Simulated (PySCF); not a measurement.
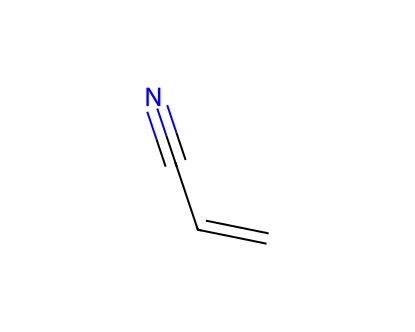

Simulated data, not a measurement (program: PySCF).

> Transcribe the drawing into SMILES.

C=CC#N

> What is the molecular formula?

C3H3N.

> An optimisation with PBE0-D3(BJ)/def2-SVP gave a structure of which point group?

Cs.

Timing: the PBE0-D3(BJ)/def2-SVP geometry optimisation behind this (7 atoms in its input) needed 3.6 s of wall time on one thread (processor not recorded).
